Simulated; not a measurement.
# The potential across three layers of 1T-VSe₂

Three layers of 1T-VSe₂ between vacuum on both sides (PBE-D3(BJ), 24 × 24 k-points in the plane). The curve is the electrostatic potential energy of an electron, averaged over planes parallel to the surface; zero is the Fermi level.

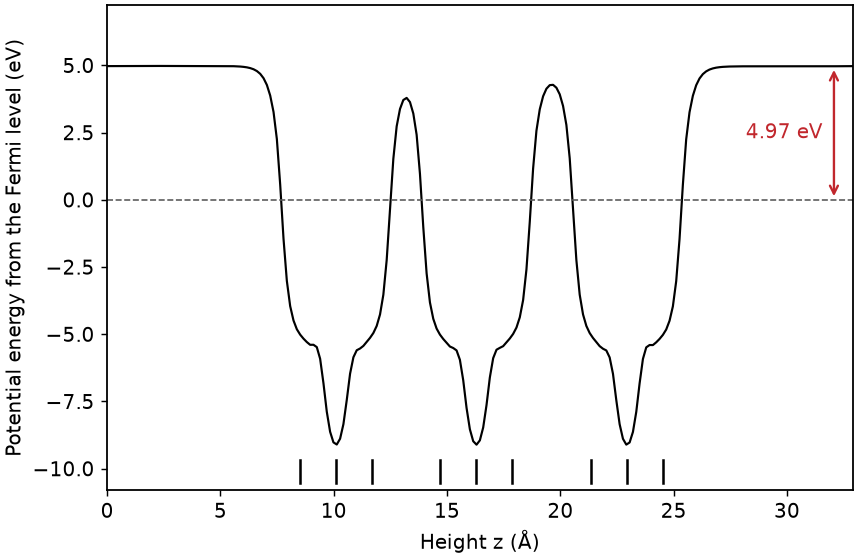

Away from the layers the potential is flat, and its height above the Fermi level is the work function: 4.97 eV on the upper face and 4.98 eV on the lower one. The ticks at the foot mark the nine atomic layers, 16.0 Å from the first to the last. Near the atoms the curve depends on how their cores are smoothed; only its flat parts count here.

Values given without a source come from calculations.

Run time: 5 min on 4 threads of Arm Neoverse V2, shared host (SCF and DOS, PBE-D3(BJ), spin-polarised, VSe2, 9 atoms, k-mesh 24×24×1, cutoff 420 eV).
